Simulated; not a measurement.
**Pd(100) / 2 layers LiH / Pd(100) under bias**

Wanted: I(V), the biased transmission and the potential profile of Pd(100) / 2 layers LiH / Pd(100).

Program: an electronic-structure code. Level of theory: plane-wave DFT, PBE+D3(BJ), PAW files; relaxation of a short slab with its lowest layers held; PAW set soft_1, in the first sound run; inputs show where later runs differ. Results are calculated unless marked as measured.

## Step 1: Starting point

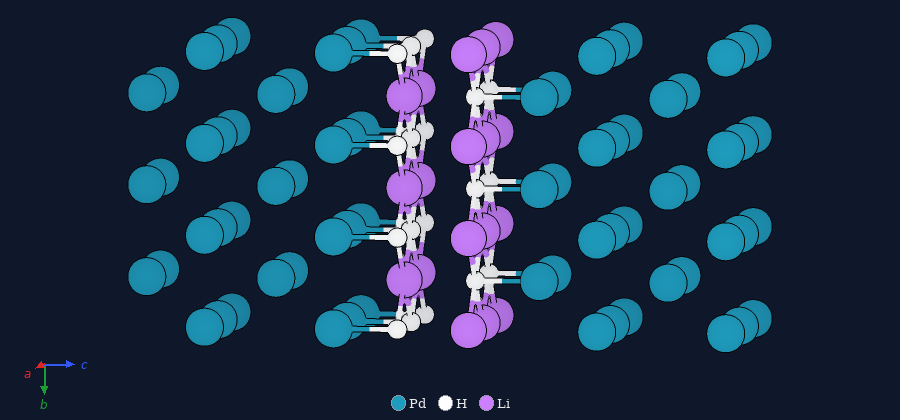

The cell as given, from the side, with the c axis across the page (palladium blue, hydrogen white, lithium purple). 2×3×1 cells are drawn. Some periodic images of atoms are drawn too.

The cell holds 12 atoms: 8 Pd, 2 H and 2 Li. Its edges and angles: a = 2.751 Å, b = 2.751 Å, c = 32.663 Å, α = 90.0°, β = 90.0°, γ = 90.0°. It derives from LiH and Pd. Vacuum lies along c.

## Step 2: Relaxing the junction's middle

The distances at the junction aren't known in advance. A short slab of four layers a side finds them cheaply; its lowest layers are held. D3(BJ) dispersion is added in case the barrier binds weakly; it also acts between the metal's atoms, where it tends to overbind.

input.yaml reads:

```yaml
crystal:
  lattice:
    - [2.7505039575, 0.0, 0.0]
    - [0.0, 2.7505039575, 0.0]
    - [0.0, 0.0, 32.6628019214]
  atoms:
    - { symbol: Pd, position: [0.5, 0.5, 0.1836952021] }
    - { symbol: Pd, position: [0.0, 0.0, 0.2432400019] }
    - { symbol: Pd, position: [0.5, 0.5, 0.3027848016] }
    - { symbol: Pd, position: [0.0, 0.0, 0.3623296014] }
    - { symbol: H, position: [0.0, 0.0, 0.4212728599] }
    - { symbol: Li, position: [0.5, 0.5, 0.4212728599] }
    - { symbol: H, position: [0.5, 0.5, 0.486879539] }
    - { symbol: Li, position: [0.0, 0.0, 0.486879539] }
    - { symbol: Pd, position: [0.5, 0.5, 0.5458227976] }
    - { symbol: Pd, position: [0.0, 0.0, 0.6053675973] }
    - { symbol: Pd, position: [0.5, 0.5, 0.6649123971] }
    - { symbol: Pd, position: [0.0, 0.0, 0.7244571969] }
kpoints:
  mp_grid: { grid: [9, 9, 1] }
hamiltonian:
  xc: pbe
  dispersion: d3bj
  pseudopotentials: { kind: paw, paw: { folder: soft_1 } }
scf:
  occupations: { method: fermi_dirac, width: 0.1 }
relax:
  f_tol: 0.03
  max_steps: 80
  constraints: [{ sites: [0, 1] }]
output:
  write_potential: true
  write_density: true
  volumetric_format: npy
```

Launch:

```bash
> dft run input.yaml --threads 4 --pin off --max-ram 15360MiB --backend cpu --events-out ev --progress --plain --runs-dir out
```

Numbers of over 12 decimals in the logs are rounded to 6 here.

The program printed:

```text
Warning: crystal.symmetry: narrowed to the stabiliser of the relax constraints — unitary ops 16 → 8; lowered at sites 0, 1, 10, 11 (the operations that carried what is held of a site onto what its image site leaves free; the constrained walk keeps no symmetry that its constraints do not admit)
Engine: dft, aarch64-unknown-linux-gnu
Pseudopotentials: kind: paw
Pseudopotential: Pd, paw, valence charge 18, recommended cutoff 420 eV (normal), soft_1/Pd.paw
Pseudopotential: H, paw, valence charge 1, recommended cutoff 420 eV (normal), soft_1/H.paw
Pseudopotential: Li, paw, valence charge 3, recommended cutoff 420 eV (normal), soft_1/Li.paw
Functional definition: PBE
  parameter kappa = 0.804
  parameter beta = 0.066725
  exchange = pbe_x(kappa = kappa, mu = beta*pi^2/3)
  correlation = pbe_c(beta = beta)
Crystal: 12 atoms, lattice volume = 247.103 Å³
Basis set: ecut = 420 eV, 4921 PW (Γ), exchange–correlation on 40×40×450 points (8 copies of the dense FFT grid, shifted against one another)
Bands: 92, of which v1, the nominal top of the filled ones, is band 76 counted from 1 (75 counted from 0)
Symmetry: 8 space group operations
k-points: 15 of 81
Non-local potential: Pd, projectors of the file, l = 0: 2, l = 1: 2, l = 2: 2, l = 3: 1
Non-local potential: H, projectors of the file, l = 0: 2, l = 1: 1
Non-local potential: Li, projectors of the file, l = 0: 3, l = 1: 2, l = 2: 1
PAW form: soft (Blöchl's): semilocal exchange-correlation on the pseudo side does not see the compensation charge
PAW one-centre angular grid: Pd, 590 points (default); XC on 64 Gauss nodes
PAW one-centre angular grid: H, 110 points (default); XC on 64 Gauss nodes
PAW one-centre angular grid: Li, 110 points (default); XC on 96 Gauss nodes
Initial density: superposition of atomic densities (neutral atoms: chi_scale 0, normalization atom)
Initial wavefunctions: pseudopotential atomic-orbital guess
Functional: x = pbe(κ = 0.804, μ = 0.219515), c = pbe(β = 0.066725)
SCF iter   1: F=—  HF=-56248.066363 eV  |F-HF|=—  |Δ(HF+E_count)|=         —  Δρ=1.57e-1  dr2=4.08e2  ethr=3.10e-3  ⟨swp⟩=8.9  Hψ=6018  notcnv=0  defer=17
preconditioner: auto → LDOS  [metal: Δε(μ)=0.027 eV  Ē_g=6.111 eV  σ=0.100 eV  W_gap=0.07  n_scr=70 (ndim 8)  ℏωp=21.7 eV  f_vac=0.374  D(μ)=14.74/eV (n_scr^D=162)  β→1.0]
SCF iter   2: F=—  HF=-56243.162900 eV  |F-HF|=—  |Δ(HF+E_count)|=    4.90e0  Δρ=1.38e-1  dr2=5.42e1  ethr=3.10e-3  ⟨swp⟩=3.9  Hψ=3789  notcnv=0  defer=46
SCF iter   3: F=—  HF=-56229.905197 eV  |F-HF|=—  |Δ(HF+E_count)|=    1.33e1  Δρ=1.83e-2  dr2=4.09e0  ethr=3.10e-3  ⟨swp⟩=3.1  Hψ=3532  notcnv=0  defer=69
SCF iter   4: F=—  HF=-56229.878728 eV  |F-HF|=—  |Δ(HF+E_count)|=   2.65e-2  Δρ=7.10e-3  dr2=8.53e-1  ethr=2.69e-3  ⟨swp⟩=2.3  Hψ=1729  notcnv=0  defer=65
SCF iter   5: F=—  HF=-56229.868077 eV  |F-HF|=—  |Δ(HF+E_count)|=   1.07e-2  Δρ=4.87e-3  dr2=2.08e-1  ethr=5.61e-4  ⟨swp⟩=2.0  Hψ=1774  notcnv=0  defer=70
SCF iter   6: F=—  HF=-56229.860000 eV  |F-HF|=—  |Δ(HF+E_count)|=   8.08e-3  Δρ=1.50e-3  dr2=2.28e-2  ethr=1.37e-4  ⟨swp⟩=2.1  Hψ=1660  notcnv=0  defer=65
SCF iter   7: F=—  HF=-56229.859524 eV  |F-HF|=—  |Δ(HF+E_count)|=   4.75e-4  Δρ=6.03e-4  dr2=3.14e-3  ethr=1.50e-5  ⟨swp⟩=2.0  Hψ=1740  notcnv=0  defer=65
SCF iter   8: F=—  HF=-56229.859274 eV  |F-HF|=—  |Δ(HF+E_count)|=   2.50e-4  Δρ=2.26e-4  dr2=3.96e-4  ethr=2.07e-6  ⟨swp⟩=1.7  Hψ=1557  notcnv=0  defer=65
SCF iter   9: F=—  HF=-56229.859265 eV  |F-HF|=—  |Δ(HF+E_count)|=   9.22e-6  Δρ=1.19e-4  dr2=7.86e-5  ethr=2.61e-7  ⟨swp⟩=1.8  Hψ=1534  notcnv=0  defer=65
SCF iter  10: F=—  HF=-56229.859266 eV  |F-HF|=—  |Δ(HF+E_count)|=   1.36e-6  Δρ=5.00e-5  dr2=2.62e-5  ethr=1.48e-8  ⟨swp⟩=12.1  Hψ=12788  notcnv=0
SCF iter  11: F=-56229.859264 eV  HF=-56229.859266 eV  |F-HF|=2.35e-6  |Δ(HF+E_count)|=   1.16e-8  Δρ=2.53e-5  dr2=2.99e-6  ethr=1.48e-8  ⟨swp⟩=11.2  Hψ=10544  notcnv=0
SCF 1 converged in 11 iterations: F = -56229.859264 eV  dr2 = 2.99e-6
  greatest PAW one-centre occupation: 1.000 electrons in one spin orbital (limit 2), on the Li atom at site 7 (counted from 0), in its partial waves of l = 0
relax step   1: F+E_penalty+E_count = -56229.85926368 eV  Δ(F+E_penalty+E_count) = +0.000e0 eV  max|allowed force component| = 1.064e0 eV/Å  Δτ_max = 0.0000 Å  (11 SCF iters, dr2 threshold 2.25e-5 eV, accepted)
Initial density: handed on by an earlier stage of this run
Initial wavefunctions: those handed on with the density
iter 1 solved again at ethr=1.31e-3 eV; its pass at ethr=3.10e-3 eV (dr2=1.99e0 eV) is discarded
SCF iter   1: F=—  HF=-56230.160361 eV  |F-HF|=—  |Δ(HF+E_count)|=         —  Δρ=1.56e-2  dr2=1.84e0  ethr=1.31e-3  ⟨swp⟩=1.1  Hψ=5308  notcnv=0  defer=59
preconditioner: auto → LDOS  [metal: Δε(μ)=0.007 eV  Ē_g=7.311 eV  σ=0.100 eV  W_gap=0.02  n_scr=70 (ndim 8)  ℏωp=21.7 eV  f_vac=0.370  D(μ)=14.51/eV (n_scr^D=152)  β→1.0]
SCF iter   2: F=—  HF=-56230.126889 eV  |F-HF|=—  |Δ(HF+E_count)|=   3.35e-2  Δρ=8.06e-3  dr2=2.35e-1  ethr=1.21e-3  ⟨swp⟩=2.2  Hψ=2107  notcnv=0  defer=59
SCF iter   3: F=—  HF=-56230.078329 eV  |F-HF|=—  |Δ(HF+E_count)|=   4.86e-2  Δρ=3.48e-3  dr2=1.11e-1  ethr=1.55e-4  ⟨swp⟩=2.2  Hψ=2773  notcnv=0  defer=68
SCF iter   4: F=—  HF=-56230.064028 eV  |F-HF|=—  |Δ(HF+E_count)|=   1.43e-2  Δρ=1.36e-3  dr2=1.50e-2  ethr=7.31e-5  ⟨swp⟩=2.0  Hψ=1943  notcnv=0  defer=68
SCF iter   5: F=—  HF=-56230.062639 eV  |F-HF|=—  |Δ(HF+E_count)|=   1.39e-3  Δρ=5.44e-4  dr2=3.38e-3  ethr=9.89e-6  ⟨swp⟩=1.7  Hψ=1543  notcnv=0  defer=68
SCF iter   6: F=—  HF=-56230.062485 eV  |F-HF|=—  |Δ(HF+E_count)|=   1.54e-4  Δρ=2.72e-4  dr2=5.65e-4  ethr=2.23e-6  ⟨swp⟩=2.0  Hψ=1780  notcnv=0  defer=68
SCF iter   7: F=—  HF=-56230.062468 eV  |F-HF|=—  |Δ(HF+E_count)|=   1.65e-5  Δρ=1.11e-4  dr2=1.69e-4  ethr=3.72e-7  ⟨swp⟩=1.7  Hψ=1503  notcnv=0  defer=68
SCF iter   8: F=-56230.062447 eV  HF=-56230.062465 eV  |F-HF|=1.88e-5  |Δ(HF+E_count)|=   2.87e-6  Δρ=4.62e-5  dr2=2.05e-5  ethr=4.66e-8  ⟨swp⟩=11.1  Hψ=11595  notcnv=0
SCF 2 converged in 8 iterations: F = -56230.062447 eV  dr2 = 2.05e-5
relax step   2: F+E_penalty+E_count = -56230.06244671 eV  Δ(F+E_penalty+E_count) = -2.032e-1 eV  max|allowed force component| = 2.145e-1 eV/Å  Δτ_max = 0.1921 Å  (8 SCF iters, dr2 threshold 7.08e-5 eV, accepted)
SCF iter   1: F=—  HF=-56230.361973 eV  |F-HF|=—  |Δ(HF+E_count)|=         —  Δρ=2.39e-2  dr2=1.80e1  ethr=3.10e-3  ⟨swp⟩=5.3  Hψ=3960  notcnv=0  defer=47
preconditioner: auto → LDOS  [metal: Δε(μ)=0.037 eV  Ē_g=7.373 eV  σ=0.100 eV  W_gap=0.09  n_scr=70 (ndim 8)  ℏωp=21.7 eV  f_vac=0.375  D(μ)=13.96/eV (n_scr^D=124)  β→1.0]
SCF iter   2: F=—  HF=-56230.243721 eV  |F-HF|=—  |Δ(HF+E_count)|=   1.18e-1  Δρ=1.25e-2  dr2=6.44e-1  ethr=3.10e-3  ⟨swp⟩=2.0  Hψ=2313  notcnv=0  defer=69
SCF iter   3: F=—  HF=-56230.155000 eV  |F-HF|=—  |Δ(HF+E_count)|=   8.87e-2  Δρ=7.61e-3  dr2=2.99e-1  ethr=4.24e-4  ⟨swp⟩=2.5  Hψ=2516  notcnv=0  defer=69
SCF iter   4: F=—  HF=-56230.100674 eV  |F-HF|=—  |Δ(HF+E_count)|=   5.43e-2  Δρ=1.32e-3  dr2=6.87e-3  ethr=1.97e-4  ⟨swp⟩=2.0  Hψ=2199  notcnv=0  defer=69
SCF iter   5: F=—  HF=-56230.099636 eV  |F-HF|=—  |Δ(HF+E_count)|=   1.04e-3  Δρ=5.37e-4  dr2=4.47e-3  ethr=4.52e-6  ⟨swp⟩=2.9  Hψ=2191  notcnv=0  defer=69
SCF iter   6: F=—  HF=-56230.099647 eV  |F-HF|=—  |Δ(HF+E_count)|=   1.10e-5  Δρ=3.39e-4  dr2=7.99e-4  ethr=2.94e-6  ⟨swp⟩=1.5  Hψ=1390  notcnv=0  defer=70
SCF iter   7: F=—  HF=-56230.099498 eV  |F-HF|=—  |Δ(HF+E_count)|=   1.49e-4  Δρ=1.58e-4  dr2=2.33e-4  ethr=5.25e-7  ⟨swp⟩=1.7  Hψ=1458  notcnv=0  defer=70
SCF iter   8: F=—  HF=-56230.099498 eV  |F-HF|=—  |Δ(HF+E_count)|=   4.42e-7  Δρ=6.04e-5  dr2=3.01e-5  ethr=1.53e-7  ⟨swp⟩=1.5  Hψ=1481  notcnv=0  defer=68
SCF iter   9: F=—  HF=-56230.099500 eV  |F-HF|=—  |Δ(HF+E_count)|=   1.80e-6  Δρ=2.72e-5  dr2=1.04e-5  ethr=1.98e-8  ⟨swp⟩=2.0  Hψ=1667  notcnv=0  defer=68
SCF iter  10: F=-56230.099499 eV  HF=-56230.099500 eV  |F-HF|=1.74e-7  |Δ(HF+E_count)|=   7.33e-8  Δρ=9.38e-6  dr2=3.45e-7  ethr=1.89e-9  ⟨swp⟩=10.1  Hψ=11068  notcnv=0
SCF 3 converged in 10 iterations: F = -56230.099499 eV  dr2 = 3.45e-7
relax step   3: F+E_penalty+E_count = -56230.09949945 eV  Δ(F+E_penalty+E_count) = -3.705e-2 eV  max|allowed force component| = 2.432e-1 eV/Å  Δτ_max = 0.1948 Å  (10 SCF iters, dr2 threshold 2.88e-6 eV, accepted)
[...]
relax step   4: F+E_penalty+E_count = -56230.11959305 eV  Δ(F+E_penalty+E_count) = -2.009e-2 eV  max|allowed force component| = 4.878e-2 eV/Å  Δτ_max = 0.1532 Å  (10 SCF iters, dr2 threshold 3.70e-6 eV, accepted)
[...]
relax step   5: F+E_penalty+E_count = -56230.12150753 eV  Δ(F+E_penalty+E_count) = -1.914e-3 eV  max|allowed force component| = 3.752e-2 eV/Å  Δτ_max = 0.0801 Å  (11 SCF iters, accepted)
SCF iter   1: F=—  HF=-56230.123119 eV  |F-HF|=—  |Δ(HF+E_count)|=         —  Δρ=1.19e-3  dr2=1.09e-2  ethr=2.39e-4  ⟨swp⟩=2.2  Hψ=2306  notcnv=0  defer=66
preconditioner: auto → LDOS  [metal: Δε(μ)=0.018 eV  Ē_g=7.451 eV  σ=0.100 eV  W_gap=0.04  n_scr=70 (ndim 8)  ℏωp=21.7 eV  f_vac=0.383  D(μ)=15.11/eV (n_scr^D=170)  β→1.0]
SCF iter   2: F=—  HF=-56230.122787 eV  |F-HF|=—  |Δ(HF+E_count)|=   3.32e-4  Δρ=8.06e-4  dr2=5.05e-3  ethr=7.17e-6  ⟨swp⟩=2.0  Hψ=2294  notcnv=0  defer=65
SCF iter   3: F=—  HF=-56230.122137 eV  |F-HF|=—  |Δ(HF+E_count)|=   6.51e-4  Δρ=2.80e-4  dr2=5.98e-4  ethr=3.32e-6  ⟨swp⟩=2.0  Hψ=2388  notcnv=0  defer=65
SCF iter   4: F=—  HF=-56230.122025 eV  |F-HF|=—  |Δ(HF+E_count)|=   1.11e-4  Δρ=1.35e-4  dr2=1.06e-4  ethr=3.94e-7  ⟨swp⟩=2.7  Hψ=2293  notcnv=0  defer=65
SCF iter   5: F=—  HF=-56230.122018 eV  |F-HF|=—  |Δ(HF+E_count)|=   7.44e-6  Δρ=5.52e-5  dr2=3.26e-5  ethr=6.97e-8  ⟨swp⟩=1.9  Hψ=1627  notcnv=0  defer=65
SCF iter   6: F=—  HF=-56230.121891 eV  |F-HF|=—  |Δ(HF+E_count)|=   1.26e-4  Δρ=3.34e-5  dr2=5.09e-6  ethr=2.14e-8  ⟨swp⟩=2.1  Hψ=1880  notcnv=0  defer=65
SCF iter   7: F=—  HF=-56230.121891 eV  |F-HF|=—  |Δ(HF+E_count)|=   4.13e-7  Δρ=8.17e-6  dr2=8.06e-7  ethr=3.35e-9  ⟨swp⟩=2.1  Hψ=1941  notcnv=0  defer=65
SCF iter   8: F=—  HF=-56230.121891 eV  |F-HF|=—  |Δ(HF+E_count)|=   5.04e-8  Δρ=6.01e-6  dr2=2.89e-7  ethr=5.30e-10  ⟨swp⟩=2.0  Hψ=1791  notcnv=0  defer=65
SCF iter   9: F=-56230.121891 eV  HF=-56230.121891 eV  |F-HF|=3.55e-8  |Δ(HF+E_count)|=   5.23e-8  Δρ=2.49e-6  dr2=5.47e-8  ethr=6.58e-11  ⟨swp⟩=8.3  Hψ=9347  notcnv=0
SCF 6 converged in 9 iterations: F = -56230.121891 eV  dr2 = 5.47e-8
  greatest PAW one-centre occupation: 1.000 electrons in one spin orbital (limit 2), on the Li atom at site 5 (counted from 0), in its partial waves of l = 0
relax step   6: F+E_penalty+E_count = -56230.12189108 eV  Δ(F+E_penalty+E_count) = -3.835e-4 eV  max|allowed force component| = 3.876e-3 eV/Å  Δτ_max = 0.0152 Å  (9 SCF iters, accepted)
NSCF: frozen V_eff on 15 k-points
the band table was solved once a step of the walk had ended and its energy, with any forces and stress, was formed, with the checks that follow a solve (7025 applications of the Hamiltonian). They found nothing against the state; the energy, forces and stress were not computed again (output.eigenvalues in the input reference)
WARN: The input density's exchange-correlation potential varies sharply where the density is thin. Do not read a vacuum level from v_tot or v_xc, or from such a field of the output density. On a cell that repeats whose density bears no net charge and no dipole along the vacuum's axis use v_es (v_loc + v_h of the components); under efield.dipole_correction with no amplitude use v_es + v_field, which holds any external [...]
SCF converged after 9 iterations
Free energy (F): -56230.121891 eV
Harris-Foulkes:  -56230.121891 eV  (|F-HF|=3.55e-8)
Internal energy: -56229.646007 eV  (E = F + TS)
E sigma→0 (E₀):  -56229.883949 eV
Entropy (-TS):   -0.475884 eV (-39.657 meV/atom)
Fermi energy:    7.654992 eV
--- Per-component energies (eV) ---
  E_band       = -2968.259853
  E_kinetic    = 3654.981581
  E_local      = -234393.881076  (includes V_loc(G=0)·N_el)
  E_nonlocal   = 2928.877404
  E_hartree    = 114871.411214
  E_xc         = -1144.649332
  E_vxc        = -1448.474321  (∫ρ·V_xc dr)
  E_paw        = -30538.077440  (= ΣΔE_a)
  E_vpaw       = -3452.647421  (= ΣTr[D̂ρ^β])
  E_aug_tail   = 0.000586  (compensation charges beyond the density's cutoff)
  E_ewald      = 88396.981748
  E_disp       = -5.290692  (pairwise vdW)
  E_smearing   = -0.475884  (= −TS)
  E_closure    = -0.000000  (closes the sum)
  Σ components = -56230.121891   (vs F -56230.121891, Δ=0.00e0)
--- Forces (eV/Å), atoms counted from 1 ---
  atom   1  Pd     0.00000000     0.00000000    -0.02208082
  atom   2  Pd     0.00000000     0.00000000     0.01765093
  atom   3  Pd    -0.00000000     0.00000000    -0.00075354
  atom   4  Pd    -0.00000000     0.00000000     0.00378499
  atom   5  H      0.00000000     0.00000000    -0.00059524
  atom   6  Li     0.00000000     0.00000000     0.00387617
  atom   7  H     -0.00000000     0.00000000     0.00115230
  atom   8  Li     0.00000000     0.00000000    -0.00350148
  atom   9  Pd     0.00000000     0.00000000    -0.00240306
  atom  10  Pd    -0.00000000     0.00000000     0.00177135
  atom  11  Pd     0.00000000     0.00000000     0.00047780
  atom  12  Pd    -0.00000000     0.00000000     0.00061611
  max |Σ_I F_I| component: 4.49e-6 eV/Å
--- Band table (eV; the first three rows and the last of 15) ---
  k-point 0: bands = [... 72 lower, 6.8929, 7.2703, 7.2728, 7.4966, 7.6203, 7.6213, 7.6703, 7.6703, ... 12 higher]
  k-point 1: bands = [... 72 lower, 6.9921, 7.0595, 7.1103, 7.1143, 7.5074, 7.5079, 7.6586, 7.7302, ... 12 higher]
  k-point 2: bands = [... 72 lower, 6.8127, 6.9389, 6.9414, 7.1297, 7.4551, 7.4556, 7.7028, 7.7036, ... 12 higher]
  k-point 14: bands = [... 72 lower, 8.0520, 8.1078, 8.1112, 8.3197, 10.1903, 10.3292, 10.8228, 11.6946, ... 12 higher]
--- Relaxed structure (6 steps of the walk, 6 accepted, 0 SCFs on fresh bases) ---
  F+E_penalty+E_count = -56230.12189108 eV   max|allowed force component| = 3.876e-3 eV/Å
  atoms:
    - { symbol: Pd, position: [0.5, 0.5, 0.183695202075] }
    - { symbol: Pd, position: [0.0, 0.0, 0.243240] }
    - { symbol: Pd, position: [0.5, 0.5, 0.303326] }
    - { symbol: Pd, position: [0, 0.0, 0.364604] }
    - { symbol: H, position: [0, 0.0, 0.417223] }
    - { symbol: Li, position: [0.5, 0.5, 0.415797] }
    - { symbol: H, position: [0.5, 0.5, 0.476451] }
    - { symbol: Li, position: [0, 0.0, 0.477875] }
    - { symbol: Pd, position: [0.5, 0.5, 0.529072] }
    - { symbol: Pd, position: [0, 0.0, 0.590362] }
    - { symbol: Pd, position: [0.5, 0.5, 0.650463] }
    - { symbol: Pd, position: [0, 0.0, 0.710133] }
```

Run time: 62 s. Hardware: 4 threads of Arm Neoverse V2, shared host; peak memory 0.68 GiB; 4 min of CPU time.

Relaxation path:

| step | energy less that of the first step (eV) | largest force component (eV/Å) |
| --- | --- | --- |
| 1 | 0.0000 | 1.0642 |
| 2 | -0.2032 | 0.2145 |
| 3 | -0.2402 | 0.2432 |
| 4 | -0.2603 | 0.0488 |
| 5 | -0.2622 | 0.0375 |
| 6 | -0.2626 | 0.0039 |

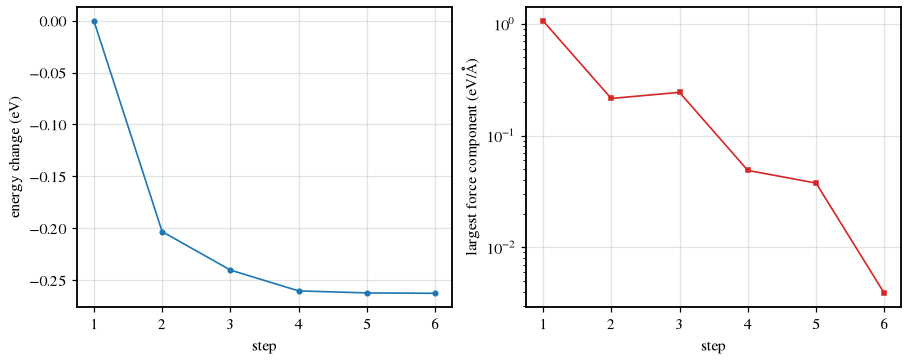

Energy and largest force along the relaxation.

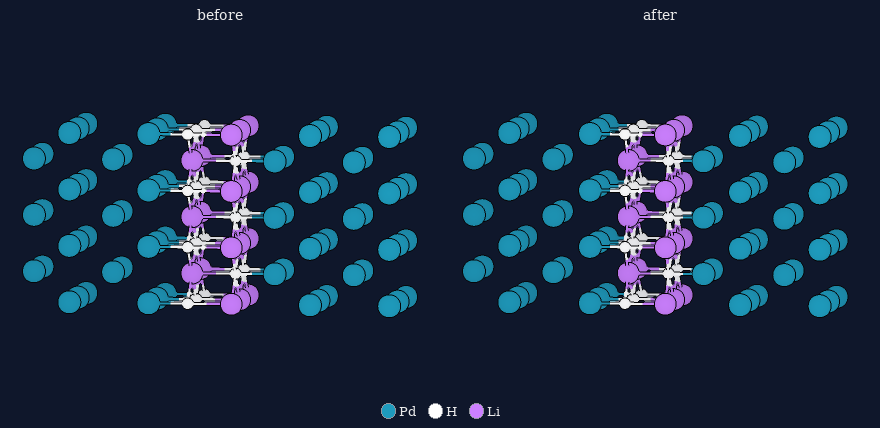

The structure before and after the relaxation, drawn at the same scale.

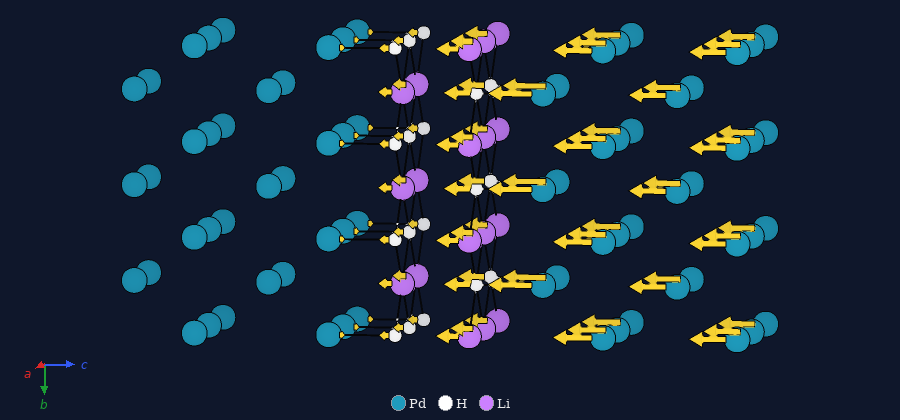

Displacements in the relaxation, exaggerated; the longest in the cell stands for 0.55 Å. 2×3×1 cells are drawn. Some periodic images of atoms are drawn too.

The atoms that moved most (Å):

| atom | dx | dy | dz | length |
| --- | --- | --- | --- | --- |
| Pd9 | 0.000 | 0.000 | -0.547 | 0.547 |
| Pd10 | 0.000 | 0.000 | -0.490 | 0.490 |
| Pd11 | 0.000 | 0.000 | -0.472 | 0.472 |
| Pd12 | 0.000 | 0.000 | -0.468 | 0.468 |
| H7 | 0.000 | 0.000 | -0.341 | 0.341 |
| Li8 | 0.000 | 0.000 | -0.294 | 0.294 |
| Li6 | 0.000 | 0.000 | -0.179 | 0.179 |
| H5 | 0.000 | 0.000 | -0.132 | 0.132 |

Numbers from this step:

```
free energy             : -56230.1219 eV
energy at zero smearing : -56229.8839 eV
Fermi energy            : 7.655 eV
```

The largest force component on a free atom ends at 0.0039 eV/Å, under the tolerance of 0.03, after 6 steps.

(Continued in part 2 of 2.)

[Logs are printed without paths, hosts, clocks, repeated set-up lines and the standing remarks that a program may print on its own settings, such as how far it seeks lower states.]

[Hosts, paths, dates, database ids (printed as entryN), source tags and the programs' standing remarks are cut or masked in the printed files.]
